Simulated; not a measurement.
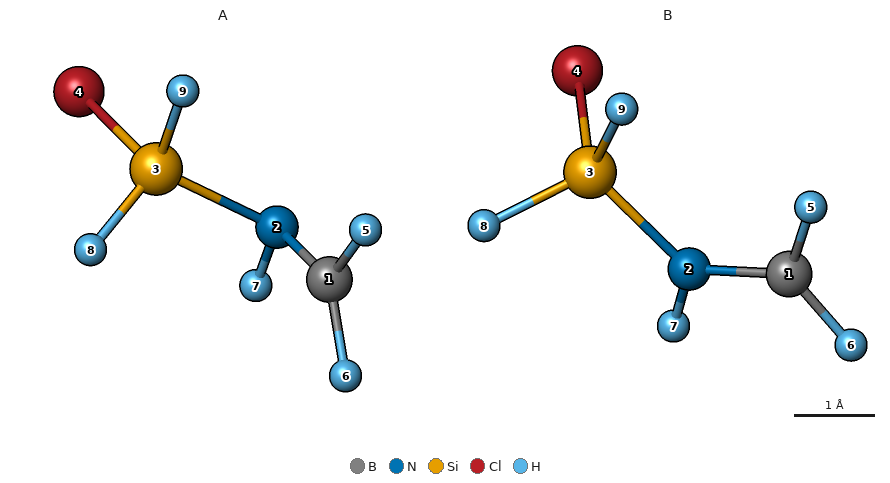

Two geometries of BSiNH₅Cl (coarse preliminary run), drawn at one scale. One is the start of a relaxation, the other its converged end. A ball-and-stick model, seen from a free direction.

The calculation used RKS PBE-D4/def2-SVP. Settings: force threshold 0.03 eV/Å; at most 200 steps.

**Which geometry has the lower energy?**

Structure B is the relaxed one. The start comes from a force field. The energy falls by 81.0 kJ/mol in 12 accepted moves (14 points after the start). Largest force component: 3.2 eV/Å at the start, 0.018 eV/Å at the end. The line search rejected the trial steps at points 6, 10 of the run, counted from 0. The atom that moves furthest after the best rigid fit is H6 (0.95 Å). Largest moves by element: H 0.95 Å, N 0.77 Å, Cl 0.72 Å, B 0.21 Å, Si 0.15 Å. Among the contacts that change: Si3–H8 1.408 → 1.499 Å, Si3–H9 1.414 → 1.493 Å, Si3–Cl4 2.160 → 2.084 Å, B1–N2 1.455 → 1.413 Å. Among the angles between lasting bonds that change: B1–N2–Si3 106.8° → 125.9°, B1–N2–H7 108.3° → 117.3°, Si3–N2–H7 108.0° → 116.9°.

The run behind this (9 atoms in its input) took 11 s of wall time on 2 threads (processor not recorded). The program was a development build.
